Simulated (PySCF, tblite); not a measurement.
# C8H20N3P: changes of charge, part 2 of 3

tblite 0.8.0 and PySCF 2.14.0. Atoms count from 0.

## Step 7: Geometry optimisation with GFN2-xTB

This step treats C8H20N3P+ (doublet), labelled `CCN(CC)[P+]1N(C)CCN1C` (the label fixes atoms and charge, not where charge and spin sit).

Job settings and geometry (Å):

```
{"job": {"kind": "relax", "xc": "GFN2-xTB", "basis": "xTB"}, "charge": 1, "multiplicity": 2}
C      1.504700     1.114900     1.761900
C      1.193900    -0.200100     1.058800
N      1.005400    -0.120300    -0.342800
C      2.151300     0.031400    -1.217200
C      2.959000    -1.268700    -1.328000
P     -0.564600    -0.032300    -1.100700
N     -1.439700    -1.152400    -0.122900
C     -1.501400    -2.525400    -0.509500
C     -2.588400    -0.599300     0.535200
C     -2.251100     0.862000     0.785700
N     -1.500900     1.233600    -0.401100
C     -1.186600     2.608300    -0.623700
H      0.624000     1.810200     1.679500
H      1.685800     0.973000     2.833300
H      2.364900     1.635900     1.339200
H      2.030800    -0.906500     1.299000
H      0.309600    -0.674900     1.518000
H      1.797900     0.323400    -2.195900
H      2.804600     0.839300    -0.824800
H      3.842900    -1.105100    -1.985400
H      3.332200    -1.611100    -0.364100
H      2.338400    -2.058000    -1.775900
H     -1.679800    -3.168700     0.381900
H     -0.568800    -2.858500    -0.964200
H     -2.313800    -2.730200    -1.250900
H     -2.839000    -1.128300     1.487400
H     -3.503000    -0.651300    -0.104300
H     -3.148100     1.491600     0.885100
H     -1.657700     0.980800     1.714100
H     -0.495900     3.052600     0.150100
H     -0.672500     2.724100    -1.606200
H     -2.101300     3.235100    -0.642400
```

What it wrote:

```text
step      E/eV     max force
  0   -1040.56042    1.614
  1   -1040.70349    0.608
  2   -1040.72687    0.439
  3   -1040.74146    0.335
  4   -1040.75234    0.273
  5   -1040.76321    0.229
  6   -1040.77137    0.171
  7   -1040.77856    0.165
  8   -1040.78470    0.163
  9   -1040.78941    0.125
 10   -1040.79281    0.138
 11   -1040.79565    0.124
 12   -1040.79838    0.149
 13   -1040.80094    0.137
 14   -1040.80329    0.117
 15   -1040.80570    0.109
 16   -1040.80843    0.152
 17   -1040.81163    0.152
 18   -1040.81531    0.192
 19   -1040.81919    0.179
 20   -1040.82295    0.115
 21   -1040.82621    0.105
 22   -1040.82916    0.137
 23   -1040.83229    0.181
 24   -1040.83595    0.179
 25   -1040.83991    0.145
 26   -1040.84369    0.134
 27   -1040.84708    0.135
 28   -1040.85049    0.171
 29   -1040.85412    0.172
 30   -1040.85758    0.175
 31   -1040.86045    0.139
 32   -1040.86285    0.087
 33   -1040.86511    0.113
 34   -1040.86800    0.152
 35   -1040.87116    0.159
 36   -1040.87437    0.124
 37   -1040.87801    0.143
 38   -1040.88279    0.156
 39   -1040.88849    0.215
 40   -1040.89403    0.210
 41   -1040.89870    0.125
 42   -1040.90243    0.135
 43   -1040.90548    0.151
 44   -1040.90767    0.123
 45   -1040.90952    0.108
 46   -1040.91107    0.080
 47   -1040.91301    0.084
 48   -1040.91442    0.084
 49   -1040.91655    0.078
 50   -1040.91808    0.074
 51   -1040.91963    0.073
 52   -1040.92113    0.075
 53   -1040.92265    0.071
 54   -1040.92418    0.082
 55   -1040.92579    0.083
 56   -1040.92736    0.082
 57   -1040.92880    0.080
 58   -1040.93005    0.086
 59   -1040.93132    0.098
 60   -1040.93280    0.085
 61   -1040.93497    0.061
 62   -1040.93600    0.073
 63   -1040.93759    0.067
 64   -1040.93873    0.068
 65   -1040.93995    0.053
 66   -1040.94090    0.067
 67   -1040.94165    0.052
 68   -1040.94233    0.058
 69   -1040.94305    0.057
 70   -1040.94391    0.066
 71   -1040.94477    0.056
 72   -1040.94525    0.038
 73   -1040.94571    0.037
 74   -1040.94618    0.049
 75   -1040.94666    0.052
 76   -1040.94705    0.035
 77   -1040.94740    0.032
 78   -1040.94780    0.042
 79   -1040.94830    0.056
 80   -1040.94883    0.051
 81   -1040.94934    0.057
 82   -1040.94988    0.053
 83   -1040.95050    0.055
 84   -1040.95113    0.054
 85   -1040.95160    0.035
 86   -1040.95192    0.033
 87   -1040.95222    0.042
 88   -1040.95263    0.059
 89   -1040.95313    0.054
 90   -1040.95360    0.039
 91   -1040.95399    0.040
 92   -1040.95438    0.043
 93   -1040.95486    0.050
 94   -1040.95544    0.044
 95   -1040.95600    0.055
 96   -1040.95645    0.040
 97   -1040.95684    0.037
 98   -1040.95724    0.039
 99   -1040.95765    0.042
100   -1040.95803    0.044
101   -1040.95835    0.030
102   -1040.95862    0.029
103   -1040.95888    0.032
104   -1040.95914    0.043
105   -1040.95937    0.036
106   -1040.95956    0.024
107   -1040.95972    0.021
108   -1040.95989    0.023
109   -1040.96007    0.025
110   -1040.96029    0.029
111   -1040.96053    0.030
112   -1040.96079    0.026
113   -1040.96102    0.030
114   -1040.96120    0.025
115   -1040.96133    0.018
116   -1040.96143    0.016
117   -1040.96150    0.016
118   -1040.96155    0.016
119   -1040.96159    0.014
120   -1040.96163    0.014
121   -1040.96168    0.016
122   -1040.96174    0.017
123   -1040.96183    0.021
124   -1040.96194    0.022
125   -1040.96207    0.025
126   -1040.96219    0.021
127   -1040.96230    0.018
128   -1040.96239    0.018
129   -1040.96248    0.016
130   -1040.96256    0.019
131   -1040.96264    0.018
132   -1040.96271    0.017
133   -1040.96278    0.020
134   -1040.96288    0.023
135   -1040.96302    0.027
136   -1040.96322    0.034
137   -1040.96350    0.040
138   -1040.96384    0.039
139   -1040.96423    0.038
140   -1040.96460    0.041
141   -1040.96492    0.038
142   -1040.96520    0.035
143   -1040.96551    0.041
144   -1040.96582    0.037
145   -1040.96609    0.038
146   -1040.96629    0.039
147   -1040.96655    0.033
148   -1040.96692    0.035
149   -1040.96723    0.032
150   -1040.96752    0.032
151   -1040.96771    0.026
152   -1040.96786    0.026
153   -1040.96797    0.021
154   -1040.96805    0.017
155   -1040.96810    0.012
156   -1040.96813    0.013
157   -1040.96816    0.012
158   -1040.96820    0.011
159   -1040.96824    0.011
160   -1040.96829    0.011
161   -1040.96832    0.011
162   -1040.96837    0.012
163   -1040.96842    0.014
164   -1040.96849    0.017
165   -1040.96855    0.016
166   -1040.96861    0.014
167   -1040.96867    0.015
168   -1040.96875    0.018
169   -1040.96883    0.018
170   -1040.96892    0.021
171   -1040.96899    0.023
172   -1040.96906    0.020
173   -1040.96913    0.019
174   -1040.96919    0.016
175   -1040.96924    0.015
176   -1040.96928    0.015
177   -1040.96933    0.014
178   -1040.96939    0.017
179   -1040.96946    0.015
180   -1040.96952    0.015
181   -1040.96957    0.013
182   -1040.96962    0.014
183   -1040.96968    0.013
184   -1040.96973    0.017
185   -1040.96977    0.013
186   -1040.96981    0.018
187   -1040.96986    0.014
188   -1040.96992    0.017
189   -1040.96998    0.019
190   -1040.97003    0.012
191   -1040.97008    0.015
192   -1040.97014    0.017
193   -1040.97021    0.019
194   -1040.97029    0.016
195   -1040.97035    0.015
196   -1040.97039    0.013
197   -1040.97044    0.014
198   -1040.97047    0.015
199   -1040.97051    0.012
200   -1040.97054    0.010
201   -1040.97057    0.012
202   -1040.97060    0.014
203   -1040.97063    0.013
204   -1040.97067    0.012
205   -1040.97071    0.013
206   -1040.97076    0.013
207   -1040.97083    0.016
208   -1040.97090    0.019
209   -1040.97100    0.021
210   -1040.97114    0.023
211   -1040.97133    0.029
212   -1040.97154    0.035
213   -1040.97173    0.033
214   -1040.97192    0.035
215   -1040.97213    0.028
216   -1040.97234    0.035
217   -1040.97255    0.039
218   -1040.97278    0.037
219   -1040.97299    0.029
220   -1040.97319    0.029
221   -1040.97326    0.052
222   -1040.97345    0.030
223   -1040.97355    0.019
224   -1040.97366    0.014
225   -1040.97370    0.015
226   -1040.97376    0.013
227   -1040.97380    0.011
228   -1040.97385    0.012
229   -1040.97389    0.013
230   -1040.97392    0.015
231   -1040.97395    0.013
232   -1040.97398    0.009
```

Step by step: (not every step is listed)

| step | energy from step 0 (eV) | largest force (eV/Å) |
| --- | --- | --- |
| 0 | 0.0000 | 1.6139 |
| 1 | -0.1431 | 0.6076 |
| 2 | -0.1664 | 0.4387 |
| 3 | -0.1810 | 0.3348 |
| 4 | -0.1919 | 0.2733 |
| 5 | -0.2028 | 0.2293 |
| 6 | -0.2109 | 0.1709 |
| 7 | -0.2181 | 0.1646 |
| 8 | -0.2243 | 0.1627 |
| 29 | -0.2937 | 0.1723 |
| 50 | -0.3577 | 0.0744 |
| 71 | -0.3844 | 0.0557 |
| 92 | -0.3940 | 0.0430 |
| 113 | -0.4006 | 0.0301 |
| 134 | -0.4025 | 0.0228 |
| 155 | -0.4077 | 0.0124 |
| 176 | -0.4089 | 0.0152 |
| 197 | -0.4100 | 0.0145 |
| 218 | -0.4124 | 0.0366 |
| 227 | -0.4134 | 0.0108 |
| 228 | -0.4134 | 0.0122 |
| 229 | -0.4135 | 0.0130 |
| 230 | -0.4135 | 0.0146 |
| 231 | -0.4135 | 0.0130 |
| 232 | -0.4136 | 0.0088 |

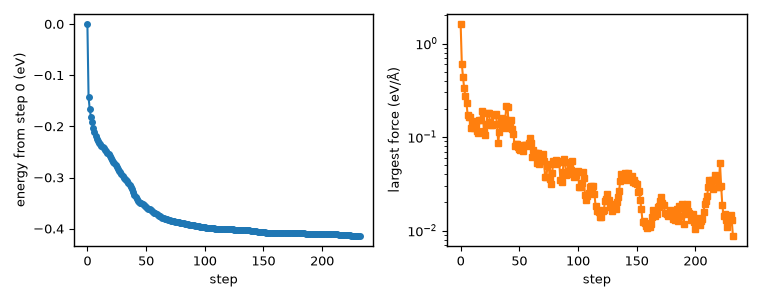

Energy and largest force along the relaxation.

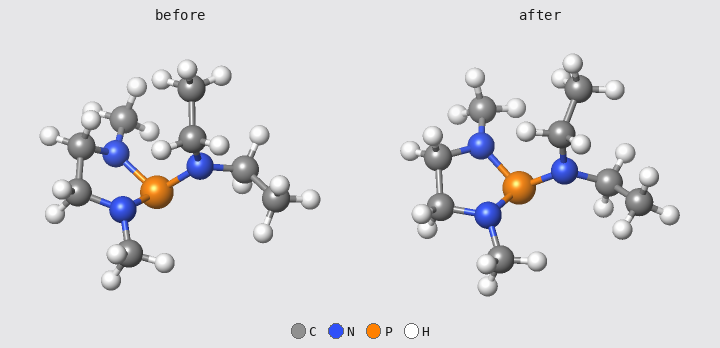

The geometry before (left) and after (right).

Close pairs (by a distance rule), those that changed most:

| bond | before (Å) | after (Å) | change (Å) |
| --- | --- | --- | --- |
| N2–P5 | 1.746 | 1.679 | -0.066 |
| P5–N10 | 1.723 | 1.682 | -0.041 |
| C0–H12 | 1.125 | 1.087 | -0.039 |
| C11–H29 | 1.128 | 1.093 | -0.036 |
| C1–N2 | 1.416 | 1.451 | +0.035 |
| C4–H19 | 1.114 | 1.086 | -0.028 |
| C1–H15 | 1.121 | 1.094 | -0.027 |
| C8–H25 | 1.118 | 1.092 | -0.026 |

The final coordinates are the input of the step that follows.

## Step 8: Vibrational analysis with GFN2-xTB

Job settings and geometry (Å):

```
{"job": {"kind": "ir", "xc": "GFN2-xTB", "basis": "xTB"}, "charge": 1, "multiplicity": 2}
C      2.042625     1.382381     1.339675
C      1.295086     0.080560     1.076664
N      0.944085    -0.165671    -0.309880
C      2.018266    -0.228682    -1.288881
C      2.911226    -1.446285    -1.068996
P     -0.613344     0.122071    -0.867900
N     -1.502217    -1.155857    -0.182450
C     -1.408398    -2.497716    -0.695216
C     -2.821541    -0.679263     0.184952
C     -2.586367     0.715564     0.773116
N     -1.380074     1.226146     0.143812
C     -1.228765     2.653211     0.028699
H      1.474791     2.236863     0.981721
H      2.198233     1.497526     2.408605
H      3.017252     1.382883     0.859992
H      1.917539    -0.759411     1.400173
H      0.367892     0.054916     1.653785
H      1.548584    -0.294745    -2.275258
H      2.630579     0.678032    -1.263515
H      3.594582    -1.540400    -1.907875
H      3.501633    -1.349499    -0.162774
H      2.313830    -2.352077    -1.005819
H     -1.667294    -3.198859     0.100513
H     -0.382423    -2.684074    -1.009237
H     -2.083434    -2.676583    -1.537551
H     -3.254905    -1.359711     0.921220
H     -3.497714    -0.642816    -0.679681
H     -3.435765     1.378680     0.590788
H     -2.420925     0.662920     1.855550
H     -1.114018     3.096369     1.020829
H     -0.345978     2.877140    -0.569047
H     -2.100296     3.111585    -0.446806
```

What it wrote:

```text
mode    cm-1     km/mol
  1      20.4      0.35
  2      48.6      0.06
  3      68.0      0.17
  4     101.0      0.85
  5     112.3      0.72
  6     120.8      1.76
  7     135.5      0.48
  8     152.4      0.41
  9     196.1      1.68
 10     201.2      0.28
 11     210.9      5.94
 12     228.2      1.26
 13     248.0      7.29
 14     264.0      5.89
 15     284.5      1.67
 16     305.6      2.57
 17     324.0      0.37
 18     359.4      3.13
 19     397.5      6.46
 20     439.1      4.33
 21     462.4     10.60
 22     571.4      0.75
 23     645.2      2.23
 24     677.2     37.79
 25     698.4     23.92
 26     803.3      6.40
 27     825.2      6.46
 28     840.6      0.68
 29     912.5      3.83
 30     956.5     10.18
 31     964.2      8.61
 32     993.5      1.97
 33    1036.6      5.13
 34    1040.8      2.11
 35    1056.9      0.19
 36    1073.0      0.79
 37    1077.1     13.88
 38    1082.9      5.06
 39    1085.2      1.37
 40    1087.7      9.13
 41    1131.7      5.78
 42    1142.3      3.30
 43    1166.2     23.15
 44    1187.4     20.33
 45    1191.3      0.81
 46    1198.6     21.19
 47    1212.2     19.30
 48    1231.5      5.11
 49    1240.2      1.51
 50    1263.1      1.94
 51    1303.1      3.31
 52    1309.9      2.10
 53    1320.4      1.24
 54    1328.3      3.37
 55    1402.4      0.72
 56    1404.8      4.97
 57    1406.3     16.16
 58    1409.6     22.78
 59    1435.9     13.72
 60    1444.0      8.26
 61    1447.8      9.31
 62    1457.4      0.48
 63    1459.1      9.92
 64    1464.8     20.41
 65    1467.6     24.05
 66    1474.7     34.81
 67    1479.1      9.77
 68    1483.8      1.74
 69    1489.4      2.73
 70    1494.6     11.27
 71    2891.1     14.46
 72    2919.5     13.29
 73    2936.3      9.86
 74    2944.1      0.54
 75    2947.0     10.02
 76    2950.0     17.46
 77    2954.5      6.61
 78    2966.5      7.26
 79    2974.5     16.82
 80    2977.9      1.27
 81    2979.8      4.29
 82    2992.1      2.27
 83    3017.3      7.09
 84    3024.0      5.65
 85    3048.8     16.15
 86    3055.2     15.54
 87    3056.0     11.23
 88    3058.3     11.12
 89    3062.1      9.18
 90    3063.5      1.72
ZPE 731.958  H(298)-E 776.105  G(298)-E 621.961 kJ/mol  S 517.00 J/(mol K)
```

The strongest bands and the atoms that carry them (share of the mass-weighted mode):

| cm⁻¹ | km/mol | atoms |
| --- | --- | --- |
| 677 | 37.8 | P5 40 %, N6 18 %, C7 10 % |
| 698 | 23.9 | P5 44 % |
| 1166 | 23.1 | C3 17 %, N2 15 %, H20 12 % |
| 1199 | 21.2 | N10 28 %, N6 12 %, C9 11 % |
| 1410 | 22.8 | H29 24 %, H30 23 %, H31 14 % |
| 1465 | 20.4 | H24 23 %, H22 22 %, H27 11 %, H28 11 % |
| 1468 | 24.1 | H31 25 %, H29 25 % |
| 1475 | 34.8 | H27 26 %, H28 24 %, H25 12 %, H26 12 % |

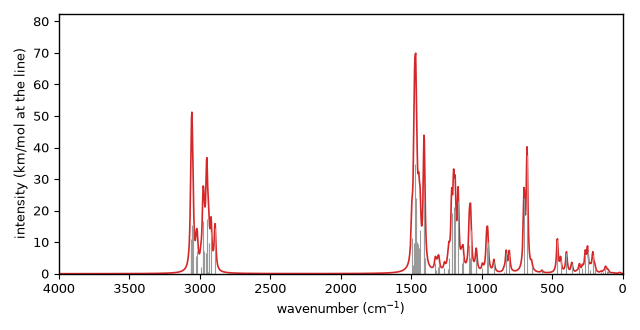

The infrared spectrum from these modes, unscaled. Lines are broadened to a width of 14 cm⁻¹ (Lorentzian).

## Step 9: Relaxing the molecule at PBE0-D3(BJ)/def2-SVP

This step treats C8H20N3P+ (doublet), labelled `CCN(CC)[P+]1N(C)CCN1C` (the label fixes atoms and charge, not where charge and spin sit).

The job, as its differences from that of step 8:

```diff
@@ -1,2 +1,2 @@
-{"job": {"kind": "ir", "xc": "GFN2-xTB", "basis": "xTB"}, "charge": 1, "multiplicity": 2}
+{"job": {"xc": "PBE0", "basis": "def2-SVP", "d3": "d3bj", "grid": 1, "kind": "geom"}, "charge": 1, "multiplicity": 2}
 C      2.042625     1.382381     1.339675
```

What it wrote:

```text
step   0  E = -821.12867310  max force = 0.027336
step   1  E = -821.13805933  max force = 0.009082
step   2  E = -821.13904889  max force = 0.002196
step   3  E = -821.13929803  max force = 0.003224
step   4  E = -821.13935346  max force = 0.002450
step   5  E = -821.13936857  max force = 0.000862
step   6  E = -821.13936275  max force = 0.000934
step   7  E = -821.13935497  max force = 0.000487
step   8  E = -821.13936070  max force = 0.000370
step   9  E = -821.13935868  max force = 0.000071
optimisation converged
```

Run time: 29 min. Hardware: 1 thread of Arm Neoverse N1, shared host; peak memory 1.7 GiB.

Relaxation path:

| step | energy from step 0 (eV) | largest force component (eV/Å) |
| --- | --- | --- |
| 0 | 0.0000 | 1.4057 |
| 1 | -0.2554 | 0.4670 |
| 2 | -0.2823 | 0.1129 |
| 3 | -0.2891 | 0.1658 |
| 4 | -0.2906 | 0.1260 |
| 5 | -0.2910 | 0.0443 |
| 6 | -0.2909 | 0.0480 |
| 7 | -0.2907 | 0.0250 |
| 8 | -0.2908 | 0.0190 |
| 9 | -0.2908 | 0.0037 |

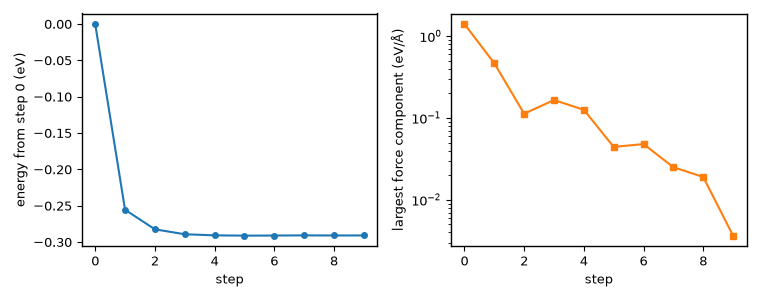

Energy and force, step by step.

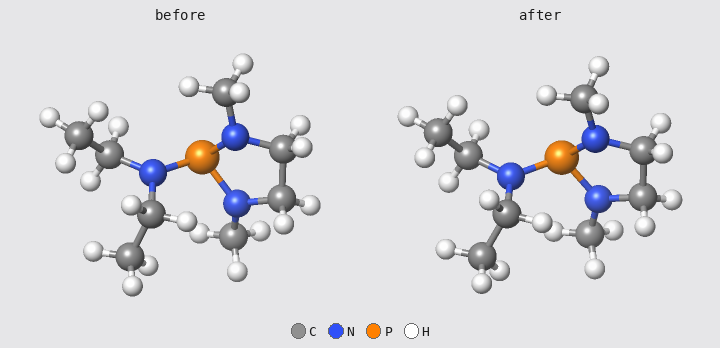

Before and after, at one scale.

Close pairs (by a distance rule), those that changed most:

| bond | before (Å) | after (Å) | change (Å) |
| --- | --- | --- | --- |
| N2–P5 | 1.679 | 1.638 | -0.041 |
| P5–N6 | 1.701 | 1.679 | -0.022 |
| C1–N2 | 1.451 | 1.472 | +0.020 |
| P5–N10 | 1.682 | 1.663 | -0.019 |
| N2–C3 | 1.455 | 1.471 | +0.016 |
| C4–H21 | 1.087 | 1.101 | +0.014 |
| C4–H20 | 1.086 | 1.100 | +0.014 |
| C0–H12 | 1.087 | 1.100 | +0.014 |

The final coordinates are the input of the step that follows.

| at the end point | value |
| --- | --- |
| point group (found at 0.08 Å tolerance) | C1 |
| rotational constants (GHz, main isotopes) | 1.071, 0.659, 0.499 |
| ⟨S²⟩ | 0.755 |

## Step 10: Single point (C₈H₂₀N₃P): wB97X-D3(BJ)/ma-def2-SVP

Geometry: PBE0-D3(BJ)/def2-SVP, that of another charge or spin state.

Job settings and geometry (Å):

```
{"job": {"kind": "sp", "xc": "wB97X", "basis": "ma-def2-SVP", "d3": "d3bj", "grid": 2}, "charge": 0, "multiplicity": 1}
C      2.206543     1.267143     1.389895
C      1.351162     0.062027     1.057065
N      0.938668     0.005275    -0.354323
C      1.967057    -0.084244    -1.401796
C      2.821108    -1.331634    -1.302879
P     -0.648165     0.030336    -0.761059
N     -1.554405    -1.195924    -0.058023
C     -1.354279    -2.597254    -0.349952
C     -2.886412    -0.707868     0.274417
C     -2.707521     0.760086     0.674296
N     -1.527044     1.239176    -0.031358
C     -1.213611     2.646333    -0.084158
H      1.684902     2.208197     1.160630
H      2.445297     1.264542     2.463327
H      3.161859     1.261003     0.845438
H      1.883304    -0.872957     1.298500
H      0.436552     0.056290     1.668829
H      1.448333    -0.052247    -2.372976
H      2.594582     0.820742    -1.360602
H      3.533925    -1.359001    -2.139498
H      3.410046    -1.360987    -0.374503
H      2.207417    -2.244192    -1.352058
H     -1.613472    -3.192974     0.538144
H     -0.295821    -2.778273    -0.583641
H     -1.971821    -2.942986    -1.196675
H     -3.296624    -1.302606     1.104620
H     -3.575054    -0.816590    -0.584204
H     -3.593484     1.357886     0.411848
H     -2.537383     0.865369     1.761849
H     -1.128040     3.054199     0.936532
H     -0.253463     2.796560    -0.596448
H     -1.991205     3.211385    -0.622944
```

What it wrote:

```text
coarse grid: 25904 points
cycle   1  E = -822.1828978879  dE =  2.137e+00  |g| = 3.889e-01  |ddm| = 6.875e+00
cycle   2  E = -822.2204620535  dE = -3.756e-02  |g| = 2.282e-01  |ddm| = 1.256e+00
cycle   3  E = -822.2307994983  dE = -1.034e-02  |g| = 7.367e-02  |ddm| = 4.467e-01
cycle   4  E = -822.2320955763  dE = -1.296e-03  |g| = 1.666e-02  |ddm| = 1.983e-01
cycle   5  E = -822.2321725400  dE = -7.696e-05  |g| = 4.315e-03  |ddm| = 5.559e-02
cycle   6  E = -822.2321800952  dE = -7.555e-06  |g| = 1.208e-03  |ddm| = 2.404e-02
final grid: 242008 points
cycle   7  E = -822.3148262633  dE = -3.771e-05  |g| = 3.320e-03  |ddm| = 9.274e-02
cycle   8  E = -822.3148280327  dE = -1.769e-06  |g| = 2.344e-03  |ddm| = 1.757e-02
cycle   9  E = -822.3148293179  dE = -1.285e-06  |g| = 3.501e-04  |ddm| = 3.594e-03
cycle  10  E = -822.3148293474  dE = -2.952e-08  |g| = 2.357e-04  |ddm| = 2.000e-03
cycle  11  E = -822.3148293619  dE = -1.455e-08  |g| = 3.441e-05  |ddm| = 7.939e-04
cycle  12  E = -822.3148293628  dE = -9.272e-10  |g| = 1.467e-05  |ddm| = 4.329e-04
converged SCF energy = -822.3148293628
```

Wall time 2.1 min (1 thread of Arm Neoverse N1, shared host); peak memory 1.7 GiB.

## Step 11: Single point (C8H20N3P+ (doublet), CCN(CC)[P+]1N(C)CCN1C): wB97X-D3(BJ)/ma-def2-SVP

Geometry: PBE0-D3(BJ)/def2-SVP.

The job, as its differences from that of step 10:

```diff
@@ -1,2 +1,2 @@
-{"job": {"kind": "sp", "xc": "wB97X", "basis": "ma-def2-SVP", "d3": "d3bj", "grid": 2}, "charge": 0, "multiplicity": 1}
+{"job": {"kind": "sp", "xc": "wB97X", "basis": "ma-def2-SVP", "d3": "d3bj", "grid": 2}, "charge": 1, "multiplicity": 2}
 C      2.206543     1.267143     1.389895
```

What it wrote:

```text
final grid: 242008 points
cycle   1  E = -822.0678200320  dE = -3.079e-02  |g| = 1.885e-01  |ddm| = 1.462e+00
cycle   2  E = -822.0754604261  dE = -7.640e-03  |g| = 1.517e-01  |ddm| = 7.520e-01
cycle   3  E = -822.0861304837  dE = -1.067e-02  |g| = 1.879e-02  |ddm| = 2.934e-01
cycle   4  E = -822.0863121614  dE = -1.817e-04  |g| = 4.759e-03  |ddm| = 5.395e-02
cycle   5  E = -822.0863515237  dE = -3.936e-05  |g| = 2.550e-03  |ddm| = 3.536e-02
cycle   6  E = -822.0863582422  dE = -6.718e-06  |g| = 9.252e-04  |ddm| = 1.239e-02
cycle   7  E = -822.0863593588  dE = -1.117e-06  |g| = 4.017e-04  |ddm| = 3.989e-03
cycle   8  E = -822.0863596450  dE = -2.862e-07  |g| = 1.893e-04  |ddm| = 1.782e-03
cycle   9  E = -822.0863597320  dE = -8.703e-08  |g| = 8.927e-05  |ddm| = 1.161e-03
cycle  10  E = -822.0863597622  dE = -3.021e-08  |g| = 4.631e-05  |ddm| = 7.740e-04
cycle  11  E = -822.0863597706  dE = -8.402e-09  |g| = 3.722e-05  |ddm| = 4.657e-04
converged SCF energy = -822.0863597706
```

It took 4.3 min on 1 thread of Arm Neoverse N1, shared host; peak memory 1.9 GiB.

(Part 2 of 3 ends here.)
